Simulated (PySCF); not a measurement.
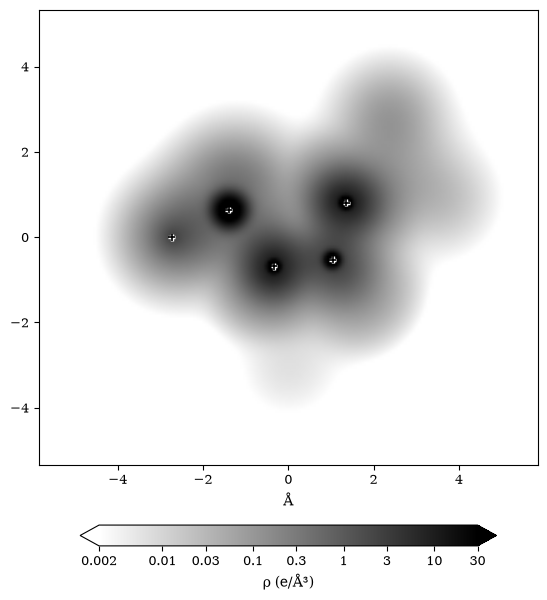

The total electron density on a plane through atoms (crosses mark nuclei in the plane).

Level of theory: PBE0/pcSseg-1, SCF density, gas phase, non-relativistic (PySCF 2.14.0).

Candidates:
A. CH₁₀O₃Si₃ (SMILES [SiH3]OC(O[SiH3])O[SiH3])
B. BH₅O₂SSi···H₄SSi

Which candidate gave the map?

Answer. Candidate A: CH₁₀O₃Si₃ on the plane of atoms C1, O4 and Si5, which holds C, O, Si and H. C–O (1.38 Å): ρ is about 2.2 e/Å³ halfway, with its minimum of 1.9 e/Å³ about 0.5 Å from C. Si–O (1.69 Å): the density is about 1 e/Å³ at the midpoint.

Time and hardware: of two timed runs behind this (PBE0/pcSseg-1 NMR shielding), the shorter took 30 s of wall time and the longer 60 s, on one thread of Intel Xeon 6975P-C or Intel Xeon Platinum 8259CL. Shared hosts.
